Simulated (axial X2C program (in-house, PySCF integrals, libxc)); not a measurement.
## LrSi: relativistic diatomic calculation

System: LrSi, single determinant with M_S = 3/2 and |Λ| = 0.
Method: HF, spin-free X2C-1e, Lr dyall-cv3z, Si dyall-v3z (cores contracted) (axial X2C program (in-house, PySCF integrals, libxc)).

## The input
```
{"zs": [103, 14], "q": 0, "bas": ["dyall-cv3z", "dyall-v3z"], "levels": ["PBE0", "HF", "PBE50", "PW91", "BLYP"], "cc": true, "r0": 2.77, "thr": -2.0, "nmax": 140}
```

The line is the task of a batch: nuclear charges, charge, bases, the levels to run, a first guess of the distance and further settings. This report covers HF without spin-orbit coupling. The log is that of the reference distance 2.739 Å.

Launched within a batch (the task file carries these settings):
```bash
python <driver script> task.json out
```

## Output
```
spin-free X2C-1e  HF
basis functions 261  fitting functions 1288  grid points 5082
iter        total energy     max residual
   1     -37833.966830412     1.37e+00
   2     -37834.020787475     1.62e-02
   3     -37834.022589541     7.56e-02
   4     -37834.023921664     2.33e-02
   5     -37834.024145861     2.90e-03
   6     -37834.024244779     7.86e-03
   7     -37834.024272241     3.27e-03
   8     -37834.024289831     8.15e-04
   9     -37834.024294769     1.22e-03
  10     -37834.024295726     3.68e-04
  11     -37834.024296022     1.28e-04
  12     -37834.024296106     1.50e-04
  13     -37834.024296156     5.59e-05
  14     -37834.024296185     2.80e-05
  15     -37834.024296199     4.41e-05
  16     -37834.024296203     1.96e-05
  17     -37834.024296204     1.54e-06
converged
one-electron -51742.61378346  Coulomb 14244.48777779  exact exchange -614.49395981  xc functional 0.00000000  nuclear repulsion 278.59566928
correlated 29  virtual 317  natural virtual 140  E(MP2) -1.425421717  MP2 remainder -0.056690154
iter   CCSD correlation   residual
   1     -1.087879233   2.81e-01
   2     -1.164167758   1.05e-01
   3     -1.168055949   2.95e-02
   4     -1.166680283   1.32e-02
   5     -1.166946864   7.14e-03
   6     -1.167176374   2.96e-03
   7     -1.167109289   1.26e-03
   8     -1.167106339   5.10e-04
   9     -1.167129431   2.59e-04
  10     -1.167114067   1.31e-04
  11     -1.167118246   5.76e-05
  12     -1.167117159   2.80e-05
  13     -1.167116488   1.49e-05
  14     -1.167117154   7.96e-06
  15     -1.167116853   4.07e-06
  16     -1.167116800   2.22e-06
  17     -1.167116864   1.15e-06
  18     -1.167116809   6.03e-07
  19     -1.167116811   3.09e-07
(T) -0.03771078729027259  T1 0.0242  D1 0.0942  max T2 0.075
```

## The points of the curve

```tsv
R (Å)	E (hartree)	dipole (D; origin at the first atom, positive when the second is positive)	highest filled (eV)	lowest empty (eV)
2.383	−37833.987931	−2.24	−6.31	0.46
2.493	−37834.005609	−2.53	−6.34	0.46
2.575	−37834.014522	−2.80	−6.36	0.45
2.657	−37834.020545	−3.11	−6.40	0.44
2.739	−37834.024296	−3.46	−6.43	0.42
2.835	−37834.026436	−3.90	−6.47	0.40
2.931	−37834.026746	−4.37	−6.51	0.37
3.054	−37834.025206	−5.01	−6.54	0.33
3.205	−37834.021346	−5.83	−6.55	0.27
3.424	−37834.013572	−7.04	−6.49	0.15
3.725	−37834.001373	−8.67	−6.20	0.00
4.109	−37833.986172	−10.50	−5.85	−0.17
```

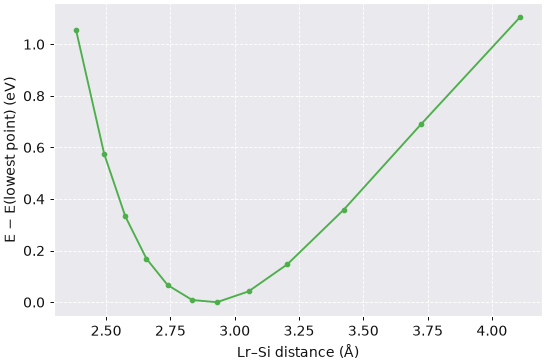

Figure 1. Energy at 12 bond lengths, for one set of occupations held fixed; the line joins the points. A polynomial of degree 6 through 9 points gives rₑ = 2.901 Å, ωₑ = 217.1 cm⁻¹, ωₑxₑ = 0.67 cm⁻¹ and Bₑ = 0.07924 cm⁻¹. The minimum lies 2.45 eV below Lr + Si, each computed as one determinant at the same level.

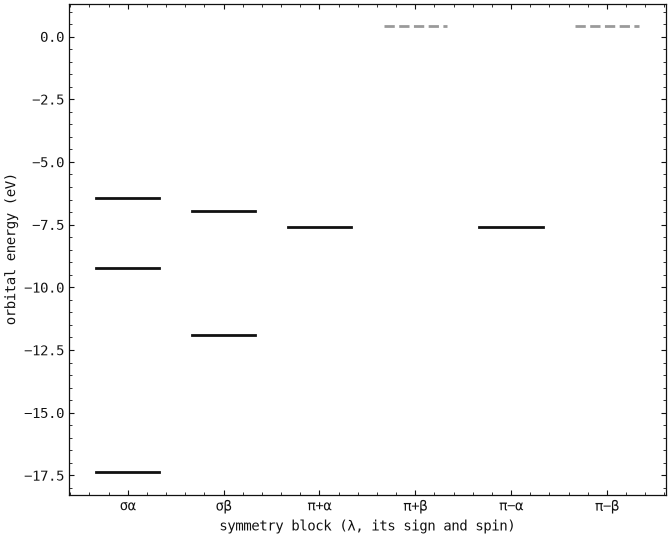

Figure 2. Orbital energies near the frontier at 2.74 Å, filled (solid) and empty (dashed); a label such as π−α means λ = −1 and α spin. The highest filled orbital (σα; 49 % Lr s, 22 % Lr d) lies at −6.43 eV, the lowest empty one (π+β; 90 % Lr p, 9 % Si p) at 0.42 eV.

## Results in brief

```
                    quantity                                                                  value
                     outcome                                                              converged
              bond length rₑ                                                                2.901 Å
                          ωₑ                                                             217.1 cm⁻¹
       energy at the minimum                                                   −37834.02681 hartree
   depth below the fragments                                                                2.45 eV
largest ⟨S²⟩ along the curve                                                                   3.86
                    hardware  2 threads of Arm Neoverse V1, 24 GiB of memory available, shared host
                   wall time                                                   15 s (CPU time 29 s)
                 peak memory                                                                5.4 GiB
```

## Notes

Hartree–Fock lacks correlation, so it usually binds too weakly.
